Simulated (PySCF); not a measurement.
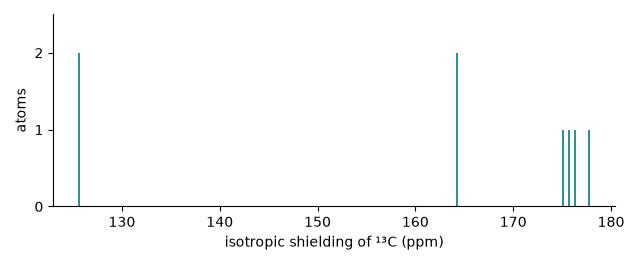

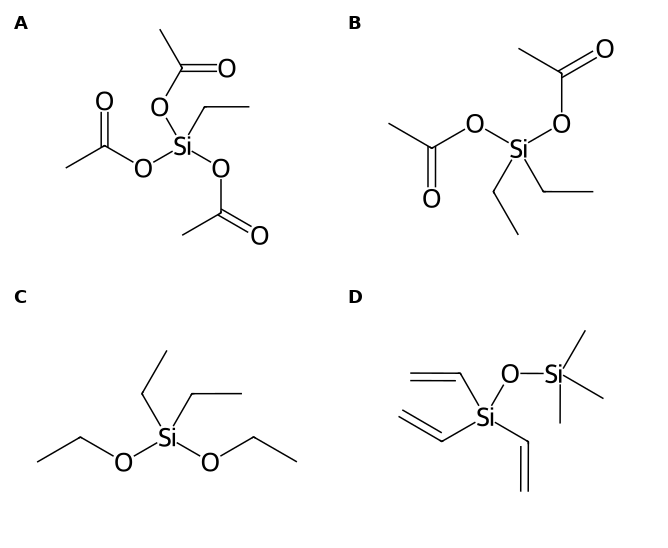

The sticks are computed shieldings of one of the molecules, for one fixed geometry (PBE0-D3(BJ)/def2-SVP) with near-equal lines merged to their mean. Low shielding means a high chemical shift. Method: GIAO PBE0/pcSseg-1 NMR shielding, non-relativistic, gas phase (PySCF 2.14.0).

**Which molecule gives this pattern?**

C, `CCO[Si](CC)(CC)OCC`. Its 8 C atoms give lines at 125.6 (2 atoms), 164.2 (2 atoms), 175.1, 175.7, 176.3, 177.8 ppm.

Run times: 4 timed runs behind this (PBE0/pcSseg-1 NMR shielding; inputs of 29 to 31 atoms) needed 78 s to 1.7 min of wall time each, on 2 threads of various AMD EPYC and Intel Xeon processors. The hosts were shared with other jobs.
